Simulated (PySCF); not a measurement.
# RbH: what the fields show

| atom | x (Å) | y (Å) | z (Å) |
| --- | --- | --- | --- |
| Rb | 0.0000 | 0.0000 | -0.0274 |
| H | 0.0000 | 0.0000 | 2.3066 |

All numbers below come from PySCF, PBE0/x2c-SVPall, spin-free X2C-1e, Gaussian nucleus, at a bond length of 2.334 Å.

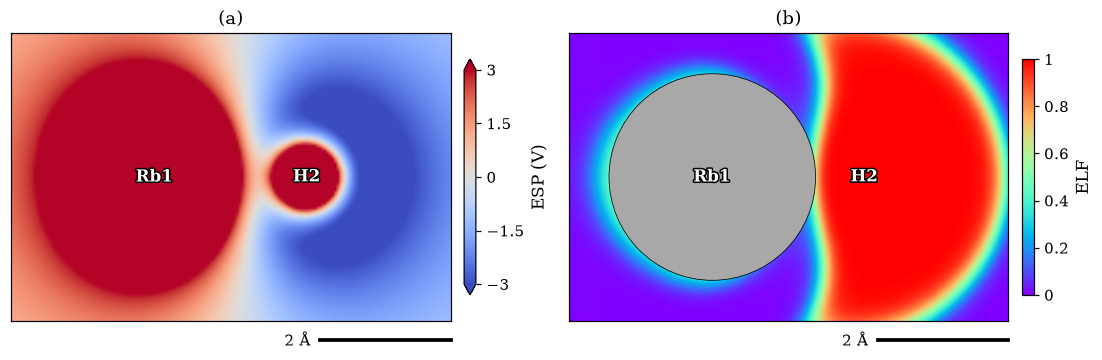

Figure 1. (a) electrostatic potential; (b) ELF on a plane that holds the molecular axis. Grey discs cover the atomic cores in the ELF map.

**Read the bonding off the picture.**

Atoms in the plane: Rb and H. Rb–H (2.33 Å): the ELF climbs to about 1 towards the hydrogen. In this plane, outside the dense part of the molecule, the potential is most negative (−3.7 V) near H2.

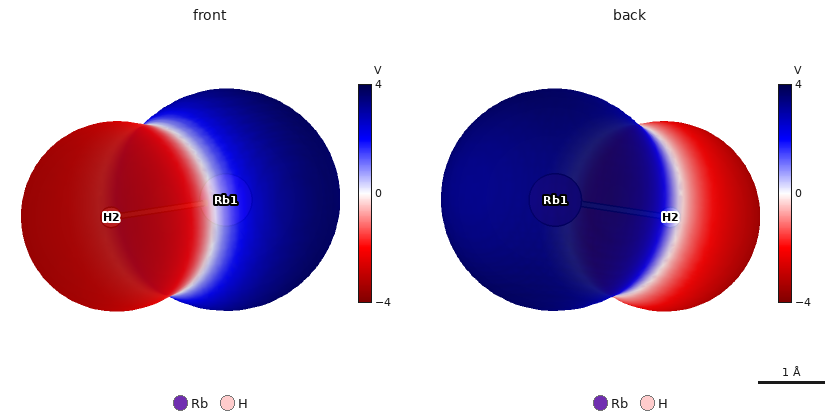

Figure 2. The electrostatic potential painted on the density surface at 0.004 e/bohr³, seen from the front and from behind; the colour scale runs from red (negative) to blue (positive).

**Where is the surface potential most negative and most positive?**

The most negative region (about −3.5 V, or −81 kcal/mol for a unit charge) lies over H2, the most positive (about +3.7 V, or +85 kcal/mol for a unit charge) over Rb1.
